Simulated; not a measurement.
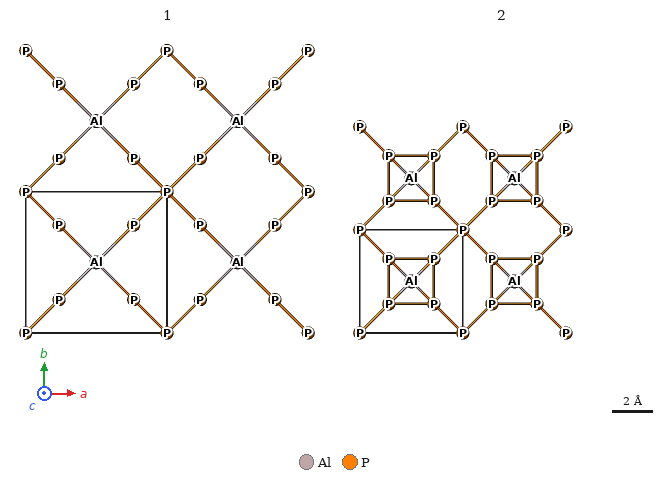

Two geometries of solid AlP5 (a generated structure, set up in P4/mmm) (coarse preliminary run), drawn at one scale. One is the start of a relaxation, the other its converged end. The picture is a ball-and-stick view of the cell of the calculation, repeated 2 × 2 × 1 with one cell outlined, seen along the c axis.

The calculation used an electronic-structure code, DFT PBE, scalar-relativistic, plane waves, PAW. (plane-wave cutoff 420 eV; k-point mesh 4 × 4 × 4; occupations gaussian; smearing width 0.1 eV; no spin polarisation; cell and atoms relaxed; force threshold 0.04 eV/Å; at most 70 steps)

Q: Which one is relaxed?

A: Structure 1 is the relaxed one. The largest moves relative to the cell, 0.46 Å, are those of P atoms. Al stays in place. The drawn cell changes as follows: a = b 5.195 → 7.116 Å (+37.0 %), c 4.786 → 2.282 Å (−52.3 %); the volume changes by −10.6 %. Some distances before and after: P–P 4.786 → 2.282 Å, Al–Al 4.786 → 2.282 Å, P–P 2.269 → 3.759 Å, Al–P 1.605 → 2.658 Å. The space group stays P4/mmm (No. 123). The energy falls by 4695 meV per atom in 21 accepted moves (25 points after the start). Largest force component: 18 eV/Å at the start, 0.01 eV/Å at the end. Pressure: 82.36 GPa at the start and 0.15 GPa at the end. The line search rejected the trial steps at points 15, 19 of the run, counted from 0. The SCF was repeated twice at an unchanged geometry on a basis and grid sized afresh for the cell, which shifted the energy by 75.2 meV per atom at most. Cost: 4.7 min on 1 thread of Intel(R) Xeon(R) Processor @ 2.50GHz (Skylake/Cascade Lake) (shared host), peak memory 0.39 GiB.
